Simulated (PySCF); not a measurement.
Frequency calculation of SiH3Br

System: SiH3Br.
Method: PBE0/pcSseg-2 displacements along normal modes, gas phase (PySCF 2.14.0).

The input sets isotopic masses.

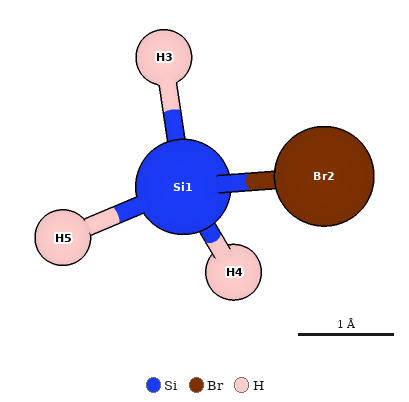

The structure as given in the input (ball-and-stick view, seen at a tilt; atoms are numbered from 1 in the order of the input). Bond lengths as drawn: Br–Si 2.22 Å and H–Si 1.48 Å.

The input
```
{"job": {"xc": "PBE0", "basis": "pcSseg-2", "grid": 2, "temperatures": [400, 500], "kind": "vib", "mass_numbers": [28, 79, 1, 1, 1]}, "charge": 0, "multiplicity": 1}
Si    -0.154513    -0.008827    -0.014273
Br     2.059331     0.143919    -0.007063
H     -0.718846     1.348618    -0.182229
H     -0.561882    -0.879673    -1.139007
H     -0.589602    -0.592626     1.273832
```

The first line tells a small driver script what to run in PySCF; the rest is the geometry in Å.

Machine: 1 CPU thread, shared host.

Launched with:
```bash
OMP_NUM_THREADS=1 python <driver script> task.json out
```

Output
```
mode    cm-1    km/mol   phi_rrr   E(+)/cm-1  E(-)/cm-1
  1    431.54    42.21    -108.9      73.90      81.74
  2    624.90    16.53     -15.8     113.41     114.06
  3    625.18    16.53     -35.4     112.61     114.91
  4    928.58   329.36     -46.8     165.68     169.04
  5    944.63    55.17     -10.4     169.95     170.72
  6    944.86    55.18      82.7     173.37     167.37
  7   2249.25    58.39    -700.0     380.63     430.99
  8   2263.48    86.73     348.9     421.52     396.47
  9   2263.50    86.73    -372.0     395.63     422.37
```

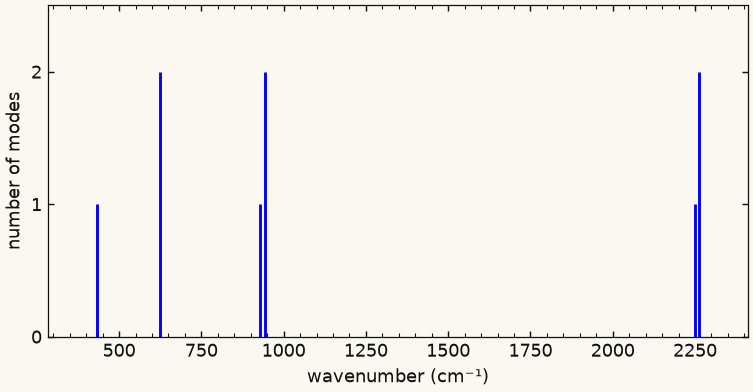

Harmonic vibrational wavenumbers from the force constants; neighbouring modes closer than 8 cm⁻¹ are counted in one stick. 9 modes from 432 to 2264 cm⁻¹, none imaginary.

Summary

| quantity | value |
| --- | --- |
| outcome | converged |
| wavenumbers, lowest and highest | 432 and 2264 cm⁻¹ |
| wall time | 88 s |
| peak memory | 0.63 GiB |

Hardware: one thread of AMD EPYC 9R45. The machine was shared with other jobs.
